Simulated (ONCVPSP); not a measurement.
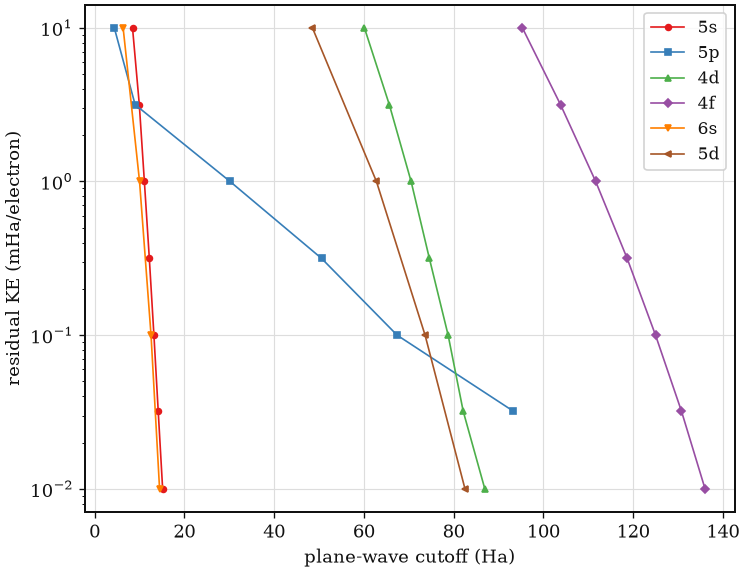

Residual kinetic energy of the pseudo-waves (the first of each channel, and further valence shells) beyond the plane-wave cutoff, as the generator prints it.

| Quantity | Value |
| --- | --- |
| Element | neodymium |
| Generator | ONCVPSP 4.0.1 |
| Type | optimised norm-conserving Vanderbilt (ONCV) |
| Functional | PBE |
| Relativity | scalar-relativistic |
| Frozen core | [Kr] |
| Valence charge | 24 |
| Reference configuration | 4d10 4f3 5s2 5p6 5d1 6s2 |
| Partial waves | 5s+6s: rc 2.05 bohr, ncon 3, nbas 6, qcut 5.5 1/bohr, 2 projectors; 5p: rc 1.75 bohr, ncon 3, nbas 7, qcut 4.1 1/bohr, 2 projectors, debl 0.4 Ha; 4d+5d: rc 1.15 bohr, ncon 4, nbas 8, qcut 13.2 1/bohr, 2 projectors; 4f: rc 1.15 bohr, ncon 4, nbas 8, qcut 17.9 1/bohr, local |
| Local potential | the f channel |
| Core correction | Teter function fitted to the true core (icmod 2), fcfact 0.6 |

In the p channel the program set the typed energies aside and used -0.907, 0.250 Ha.

At which cutoff does each wave reach 1 mHa per electron?

4f: 112 Ha; 4d: 71 Ha; 5d: 63 Ha; 5p: 30 Ha; 5s: 11 Ha; 6s: 10 Ha.

Which cutoffs does the potential need for its occupied states?

112 Ha for 1 mHa and 125 Ha for 0.1 mHa per electron. The first is set by 4f.

Which wave is the hardest at 1 mHa per electron, and which settings govern it?

4f, with rc = 1.15 bohr and qcut = 17.9 1/bohr. The optimisation minimises, but can't always remove, the kinetic energy above qcut²/2 = 160.2 Ha, and a larger rc would as a rule soften the wave at some cost in transferability.

The potential isn't sound: its ghost test gives GHOST(-) flagged for s at -668.7 eV, p at -276.8 eV; GHOST(+) flagged for s at 67.5 eV.

Time and hardware: the ONCVPSP run behind this took 5.7 s (wall time) on one thread (processor not recorded).
